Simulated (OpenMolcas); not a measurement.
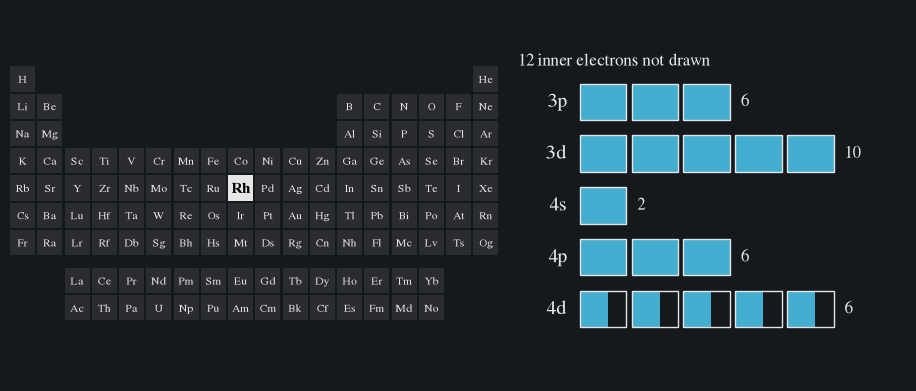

Left, the place of rhodium in the periodic table; right, the outer shells of the leading configuration of the lowest level: a box for each of the 2l + 1 orbitals, shaded by the share of the shell that is filled, with the electron count at the right.

# Run report: Rh³⁺ complex, multiconfigurational calculation (part 1 of 2)

- system: Rh³⁺ with 6 ligands (O; octahedron, 1.97 Å), neutralised by 6 outer point charges of +1.5 e, whose field is part of the energies.
- method: state-averaged CASSCF, active space 6 electrons in the shell 4d, basis ANO-RCC-VTZP on the metal and ANO-RCC-VDZP on the ligands, DKH2 scalar Hamiltonian, spin-orbit coupling by RASSI with atomic mean-field integrals (OpenMolcas)

**Input**
```
&GATEWAY
Coord
7

Rh 0.0 0.0 0.0
O 1.970000 0.000000 0.000000
O 0.000000 1.970000 0.000000
O -1.970000 0.000000 0.000000
O 0.000000 -1.970000 0.000000
O 0.000000 0.000000 1.970000
O 0.000000 0.000000 -1.970000
Basis=Rh.ANO-RCC-VTZP,O.ANO-RCC-VDZP
Group=XYZ
NoMove
AngMom=0.0 0.0 0.0
AMFI
RICD
XField
3 Angstrom 0
4.770000 0.000000 0.000000 1.500000
0.000000 4.770000 0.000000 1.500000
0.000000 0.000000 4.770000 1.500000
&SEWARD
&RASSCF
FileOrb=start.orb
Symmetry=1
Spin=5
nActEl=6 0 0
Inactive=24 24
Ras2=5 0
CIRoot=5 5 1
SDav=5
CIMx=300
Iter=150 100
PrWF=0.3
OrbListing=Nothing
MaxOrb=0
LevShft=1.0
>>> COPY $Project.JobIph JOB001
&RASSCF
FileOrb=start.orb
Symmetry=1
Spin=3
nActEl=6 0 0
Inactive=24 24
Ras2=5 0
CIRoot=45 45 1
SDav=45
CIMx=300
Iter=150 100
PrWF=0.3
OrbListing=Nothing
MaxOrb=0
LevShft=1.0
>>> COPY $Project.JobIph JOB002
&RASSCF
FileOrb=start.orb
Symmetry=1
Spin=1
nActEl=6 0 0
Inactive=24 24
Ras2=5 0
CIRoot=50 50 1
SDav=50
CIMx=300
Iter=150 100
PrWF=0.3
OrbListing=Nothing
MaxOrb=0
LevShft=1.0
>>> COPY $Project.JobIph JOB003
&RASSI
NrOfJobIphs=3 5 45 50
1 2 3 4 5
1 2 3 4 5 6 7 8 9 10 11 12 13 14 15 16 17 18 19 20 21 22 23 24 25 26 27
28 29 30 31 32 33 34 35 36 37 38 39 40 41 42 43 44 45
1 2 3 4 5 6 7 8 9 10 11 12 13 14 15 16 17 18 19 20 21 22 23 24 25 26 27
28 29 30 31 32 33 34 35 36 37 38 39 40 41 42 43 44 45 46 47 48 49 50
IphNames
JOB001
JOB002
JOB003
EJob
SpinOrbit
DIPRint=1.0
SOCoupling=1000.0
Subsets=2
Property=9
'ANGMOM' 1 'ANGMOM' 2 'ANGMOM' 3 'MLTPL  1' 1 'MLTPL  1' 2 'MLTPL  1' 3
'AMFI' 1 'AMFI' 2 'AMFI' 3
SOProperty=3
'ANGMOM' 1 'ANGMOM' 2 'ANGMOM' 3
```

The file start.orb holds starting orbitals from an earlier step. A driver script formed the levels outside the program, from RASSI's spin-orbit matrix and the active-space energies, averaged over the components of each term or state.

Command:
```bash
OMP_NUM_THREADS=1 MOLCAS_MEM=2457 MOLCAS_PROJECT=a pymolcas a.inp > a.log  # once for each step of the input, in one work folder
```

**The program's output (extracts)**
```
--- SEWARD ---
Basis set label: RH.ANO-RCC...7S6P4D2F1G.

      Electronic valence basis set:
      ------------------
      Associated Effective Charge  45.000000 au
      Associated Actual Charge     45.000000 au
      Nuclear Model: Point charge

      Shell  nPrim  nBasis  Cartesian Spherical Contaminant
         s      21       7        X
         p      18       6        X
         d      13       4                 X
         f       6       2                 X
         g       4       1                 X
                  Relativistic Douglas-Kroll-Hess integrals:
                    - DKH order of Hamiltonian: 2
                    - DKH order of Properties : 0
                  Atomic mean-field integrals
--- RASSCF ---
Wave function specifications:
      -----------------------------

      Number of closed shell electrons          96
      Number of electrons in active shells       6
      Max number of holes in RAS1 space          0
      Max nr of electrons in RAS3 space          0
      Number of inactive orbitals               48
      Number of active orbitals                  5
      Number of secondary orbitals              99
      Spin quantum number                      2.0
      State symmetry                             1
Orbital specifications:
      -----------------------

      Symmetry species                           1   2
                                                ag  au
      Frozen orbitals                            0   0
      Inactive orbitals                         24  24
      Active orbitals                            5   0
      RAS1 orbitals                              0   0
      RAS2 orbitals                              5   0
      RAS3 orbitals                              0   0
      Secondary orbitals                        49  50
      Deleted orbitals                           0   0
      Number of basis functions                 78  74
      Number of CSFs                             5
      Number of root(s) required                 5
      Iter CI   SX   CI       RASSCF       Energy    max ROT     max BLB   max BLB  Level Ln srch  Step   QN
          iter iter root      energy       change     param      element    value   shift minimum  type update
 Nr of preliminary CI iterations:   1
      Total energies have been shifted. Add                -5000.00 au
        1   1   12    0  -229.19180518    0.00E+00   7.94E-02   13  50 2 -6.21E-01*  1.24   0.00    SX    NO
        2   1   14    0  -231.67472680   -2.48E+00* -6.91E-02   24  69 2 -3.11E-01*  0.94   0.00    SX    NO
        3   1   15    0  -232.49264380   -8.18E-01* -4.26E-02   12  49 2 -1.22E-01*  0.80   0.00    SX    NO
        4   1   15    0  -232.67257325   -1.80E-01* -2.52E-02   11  48 2  5.94E-02*  0.77   0.00    SX    NO
        5   1   14    0  -232.74443348   -7.19E-02* -2.71E-02   12  45 1 -5.10E-02*  0.77   2.50    LS   YES
        6   1   14    0  -232.79318694   -4.88E-02* -2.23E-02   12  45 1 -4.82E-02*  0.77   2.07    LS   YES
        7   1   14    0  -232.81034653   -1.72E-02* -2.64E-02   12  45 1 -4.43E-02*  0.77   1.31    QN   YES
        8   1   13    0  -232.82925054   -1.89E-02* -3.15E-02   12  45 1 -3.55E-02*  0.77   2.50    LS   YES
        9   1   14    0  -232.84107855   -1.18E-02* -2.22E-02   12  45 1 -2.40E-02*  0.76   1.49    QN   YES
       10   1   13    0  -232.84804550   -6.97E-03* -1.72E-02   12  45 1 -1.61E-02*  0.77   1.57    QN   YES
       11   1   12    0  -232.85065965   -2.61E-03* -1.11E-02   12  45 1 -7.87E-03*  0.77   1.51    QN   YES
       12   1   12    0  -232.85161435   -9.55E-04*  5.46E-03   11  53 1 -4.30E-03*  0.77   1.50    QN   YES
       13   1   11    0  -232.85193101   -3.17E-04*  1.69E-03   12  30 1 -2.21E-03*  0.77   1.38    QN   YES
       14   1   10    0  -232.85200690   -7.59E-05*  7.09E-04   12  30 1 -1.11E-03*  0.77   1.36    QN   YES
       15   1   10    0  -232.85202454   -1.76E-05*  3.53E-04   11  53 1  4.73E-04*  0.77   1.36    QN   YES
       16   1    9    0  -232.85202868   -4.15E-06* -1.57E-04   13  33 2 -2.02E-04*  0.77   1.37    QN   YES
       17   1    9    0  -232.85202965   -9.68E-07* -5.76E-05   21  66 2  1.05E-04*  0.77   1.33    QN   YES
       18   1    8    0  -232.85202983   -1.84E-07* -1.73E-05   21  66 2  5.52E-05   0.77   1.27    QN   YES
       19   1    7    0  -232.85202986   -2.47E-08* -8.95E-06   24  34 2  2.02E-05   0.77   1.23    QN   YES
       20   1    6    0  -232.85202986   -2.81E-09  -3.90E-06   12  32 2  7.54E-06   0.77   1.28    QN   YES
      Convergence after 20 iterations
       21   1    6    0  -232.85202986   -4.19E-10  -3.90E-06   21  66 2 -2.44E-06   0.77   1.28    QN   YES
      Natural orbitals and occupation numbers for root  1
      sym 1:   1.000000   2.000000   1.000000   1.000000   1.000000
      Natural orbitals and occupation numbers for root  2
      sym 1:   1.000000   2.000000   1.000000   1.000000   1.000000
      Natural orbitals and occupation numbers for root  3
      sym 1:   2.000000   1.000000   1.000000   1.000000   1.000000
::    RASSCF root number  1 Total energy:  -5232.88216279
::    RASSCF root number  2 Total energy:  -5232.88216279
::    RASSCF root number  3 Total energy:  -5232.88216279
::    RASSCF root number  4 Total energy:  -5232.80683047
::    RASSCF root number  5 Total energy:  -5232.80683047
--- RASSCF ---
Wave function specifications:
      -----------------------------

      Number of closed shell electrons          96
      Number of electrons in active shells       6
      Max number of holes in RAS1 space          0
      Max nr of electrons in RAS3 space          0
      Number of inactive orbitals               48
      Number of active orbitals                  5
      Number of secondary orbitals              99
      Spin quantum number                      1.0
      State symmetry                             1
Orbital specifications:
      -----------------------

      Symmetry species                           1   2
                                                ag  au
      Frozen orbitals                            0   0
      Inactive orbitals                         24  24
      Active orbitals                            5   0
      RAS1 orbitals                              0   0
      RAS2 orbitals                              5   0
      RAS3 orbitals                              0   0
      Secondary orbitals                        49  50
      Deleted orbitals                           0   0
      Number of basis functions                 78  74
      Number of CSFs                            45
      Number of root(s) required                45
      Iter CI   SX   CI       RASSCF       Energy    max ROT     max BLB   max BLB  Level Ln srch  Step   QN
          iter iter root      energy       change     param      element    value   shift minimum  type update
 Nr of preliminary CI iterations:   1
      Total energies have been shifted. Add                -5000.00 au
        1   1   10    0  -232.74467283    0.00E+00  -1.17E-02   25  31 1 -1.27E-02*  0.81   0.00    SX    NO
        2   1   11    0  -232.74633589   -1.66E-03*  8.03E-03   21  25 1 -7.18E-03*  0.81   0.00    SX    NO
        3   1   10    0  -232.74704340   -7.08E-04* -5.44E-03   21  25 1 -4.86E-03*  0.80   0.00    SX    NO
        4   1   10    0  -232.74736992   -3.27E-04* -3.79E-03   21  25 1 -3.39E-03*  0.80   0.00    SX    NO
        5   1   10    0  -232.74752743   -1.58E-04* -5.53E-03   21  25 1 -2.35E-03*  0.80   2.50    LS   YES
        6   1   10    0  -232.74765835   -1.31E-04* -3.37E-03   27  33 1 -9.13E-04*  0.80   1.62    LS   YES
        7   1   10    0  -232.74768077   -2.24E-05*  4.13E-04   25  31 1  6.12E-04*  0.80   1.02    QN   YES
        8   1    9    0  -232.74768651   -5.74E-06*  6.17E-04   25  31 1  5.11E-04*  0.80   2.50    LS   YES
        9   1    9    0  -232.74768973   -3.23E-06*  2.05E-04   11  44 2 -6.75E-04*  0.80   1.00    QN   YES
       10   1    9    0  -232.74769090   -1.16E-06*  1.25E-04   18  45 1 -2.40E-04*  0.80   1.02    QN   YES
       11   1    8    0  -232.74769118   -2.81E-07*  1.87E-04   18  45 1 -1.58E-04*  0.80   2.50    LS   YES
       12   1    7    0  -232.74769134   -1.60E-07* -5.24E-05   18  30 1 -8.61E-05   0.80   1.02    QN   YES
       13   1    7    0  -232.74769139   -4.83E-08* -5.09E-05   18  30 1 -6.96E-05   0.80   1.97    LS   YES
       14   1    7    0  -232.74769140   -1.58E-08*  3.82E-05   18  30 1 -5.36E-05   0.80   1.01    QN   YES
       15   1    6    0  -232.74769142   -1.61E-08*  4.99E-05   18  30 1 -4.13E-05   0.80   1.84    QN   YES
       16   1    6    0  -232.74769143   -7.09E-09  -1.84E-05   18  30 1 -1.98E-05   0.80   1.20    QN   YES
      Convergence after 16 iterations
       17   1    6    0  -232.74769143   -1.19E-09  -1.84E-05   18  30 1 -9.54E-06   0.80   1.20    QN   YES
      Natural orbitals and occupation numbers for root  1
      sym 1:   1.019363   1.970721   0.017609   1.970702   1.021604
      Natural orbitals and occupation numbers for root  2
      sym 1:   1.970721   1.970702   1.019363   1.021605   0.017610
      Natural orbitals and occupation numbers for root  3
      sym 1:   1.970721   1.021588   0.017592   1.970719   1.019381
::    RASSCF root number  1 Total energy:  -5232.88427843
::    RASSCF root number  2 Total energy:  -5232.88427843
::    RASSCF root number  3 Total energy:  -5232.88427843
::    RASSCF root number  4 Total energy:  -5232.86460396
::    RASSCF root number  5 Total energy:  -5232.86460396
::    RASSCF root number  6 Total energy:  -5232.86460396
::    RASSCF root number  7 Total energy:  -5232.81615541
::    RASSCF root number  8 Total energy:  -5232.81615541
::    RASSCF root number  9 Total energy:  -5232.81615541
::    RASSCF root number 10 Total energy:  -5232.80954882
::    RASSCF root number 11 Total energy:  -5232.80954882
::    RASSCF root number 12 Total energy:  -5232.80954882
::    RASSCF root number 13 Total energy:  -5232.79417031
::    RASSCF root number 14 Total energy:  -5232.79417031
::    RASSCF root number 15 Total energy:  -5232.79417031
::    RASSCF root number 16 Total energy:  -5232.79198722
::    RASSCF root number 17 Total energy:  -5232.79198722
::    RASSCF root number 18 Total energy:  -5232.78712852
::    RASSCF root number 19 Total energy:  -5232.78712852
::    RASSCF root number 20 Total energy:  -5232.78712852
::    RASSCF root number 21 Total energy:  -5232.74805882
::    RASSCF root number 22 Total energy:  -5232.74156456
::    RASSCF root number 23 Total energy:  -5232.74156456
::    RASSCF root number 24 Total energy:  -5232.74156456
::    RASSCF root number 25 Total energy:  -5232.73446968
::    RASSCF root number 26 Total energy:  -5232.73446968
::    RASSCF root number 27 Total energy:  -5232.71849016
::    RASSCF root number 28 Total energy:  -5232.71849016
::    RASSCF root number 29 Total energy:  -5232.71849016
::    RASSCF root number 30 Total energy:  -5232.71689738
--- RASSCF ---
Wave function specifications:
      -----------------------------

      Number of closed shell electrons          96
      Number of electrons in active shells       6
      Max number of holes in RAS1 space          0
      Max nr of electrons in RAS3 space          0
      Number of inactive orbitals               48
      Number of active orbitals                  5
      Number of secondary orbitals              99
      Spin quantum number                      0.0
      State symmetry                             1
Orbital specifications:
      -----------------------

      Symmetry species                           1   2
                                                ag  au
      Frozen orbitals                            0   0
      Inactive orbitals                         24  24
      Active orbitals                            5   0
      RAS1 orbitals                              0   0
      RAS2 orbitals                              5   0
      RAS3 orbitals                              0   0
      Secondary orbitals                        49  50
      Deleted orbitals                           0   0
      Number of basis functions                 78  74
      Number of CSFs                            50
      Number of root(s) required                50
      Iter CI   SX   CI       RASSCF       Energy    max ROT     max BLB   max BLB  Level Ln srch  Step   QN
          iter iter root      energy       change     param      element    value   shift minimum  type update
 Nr of preliminary CI iterations:   1
      Total energies have been shifted. Add                -5000.00 au
        1   1   10    0  -232.69709622    0.00E+00   6.54E-03   26  34 1  6.33E-03*  0.79   0.00    SX    NO
        2   1   10    0  -232.69754184   -4.46E-04* -4.54E-03   20  26 1  4.07E-03*  0.79   0.00    SX    NO
        3   1    9    0  -232.69773915   -1.97E-04*  3.19E-03   20  26 1  2.86E-03*  0.79   0.00    SX    NO
        4   1    9    0  -232.69783379   -9.46E-05*  2.28E-03   20  26 1  2.04E-03*  0.79   0.00    SX    NO
        5   1    9    0  -232.69788122   -4.74E-05*  3.36E-03   20  26 1  1.46E-03*  0.79   2.50    LS   YES
        6   1    9    0  -232.69792243   -4.12E-05*  2.33E-03   20  26 1  6.01E-04*  0.79   1.70    LS   YES
        7   1    9    0  -232.69793083   -8.40E-06*  2.35E-04   26  34 1 -4.19E-04*  0.79   1.01    QN   YES
        8   1    9    0  -232.69793274   -1.92E-06*  3.51E-04   26  34 1 -2.94E-04*  0.79   2.50    LS   YES
        9   1    9    0  -232.69793396   -1.22E-06*  9.53E-05   21  45 1 -2.25E-04*  0.79   1.11    QN   YES
       10   1    8    0  -232.69793416   -2.02E-07* -6.96E-05   21  45 1 -1.07E-04*  0.79   1.08    QN   YES
       11   1    7    0  -232.69793423   -7.13E-08*  6.77E-05   21  45 1 -6.56E-05   0.79   1.97    LS   YES
       12   1    7    0  -232.69793426   -2.35E-08* -3.80E-05   21  51 1 -3.65E-05   0.79   1.02    QN   YES
       13   1    6    0  -232.69793427   -1.40E-08* -3.69E-05   21  30 1 -3.27E-05   0.79   1.79    QN   YES
       14   1    6    0  -232.69793428   -7.89E-09   2.42E-05   21  30 1 -2.48E-05   0.79   1.37    QN   YES
      Convergence after 14 iterations
       15   1    6    0  -232.69793428   -2.10E-09   2.42E-05   21  30 1 -1.50E-05   0.79   1.37    QN   YES
      Natural orbitals and occupation numbers for root  1
      sym 1:   0.024009   1.983994   0.024009   1.983994   1.983994
      Natural orbitals and occupation numbers for root  2
      sym 1:   1.000630   1.989177   0.017864   1.989373   1.002955
      Natural orbitals and occupation numbers for root  3
      sym 1:   1.002788   1.989345   0.017698   1.000797   1.989372
::    RASSCF root number  1 Total energy:  -5232.91877012
::    RASSCF root number  2 Total energy:  -5232.85543002
::    RASSCF root number  3 Total energy:  -5232.85543002
::    RASSCF root number  4 Total energy:  -5232.85543002
::    RASSCF root number  5 Total energy:  -5232.81787490
::    RASSCF root number  6 Total energy:  -5232.81787490
::    RASSCF root number  7 Total energy:  -5232.81787490
::    RASSCF root number  8 Total energy:  -5232.77804295
::    RASSCF root number  9 Total energy:  -5232.77804295
::    RASSCF root number 10 Total energy:  -5232.77783095
::    RASSCF root number 11 Total energy:  -5232.77783095
::    RASSCF root number 12 Total energy:  -5232.77783095
::    RASSCF root number 13 Total energy:  -5232.77214887
::    RASSCF root number 14 Total energy:  -5232.75403045
::    RASSCF root number 15 Total energy:  -5232.75403045
::    RASSCF root number 16 Total energy:  -5232.75403045
::    RASSCF root number 17 Total energy:  -5232.75038384
::    RASSCF root number 18 Total energy:  -5232.74785851
::    RASSCF root number 19 Total energy:  -5232.74785851
::    RASSCF root number 20 Total energy:  -5232.74785851
::    RASSCF root number 21 Total energy:  -5232.71670983
::    RASSCF root number 22 Total energy:  -5232.71670983
::    RASSCF root number 23 Total energy:  -5232.70875730
::    RASSCF root number 24 Total energy:  -5232.70875730
::    RASSCF root number 25 Total energy:  -5232.70875730
::    RASSCF root number 26 Total energy:  -5232.69264651
::    RASSCF root number 27 Total energy:  -5232.69264651
::    RASSCF root number 28 Total energy:  -5232.68348979
::    RASSCF root number 29 Total energy:  -5232.68013332
::    RASSCF root number 30 Total energy:  -5232.67620786
```

(Continued in part 2.) Outcome of the run: converged.

Run time: the OpenMolcas run behind this (7 atoms in its input) took 66 s of wall time on one thread of Arm Neoverse V1. The host was shared, so the time is rough.
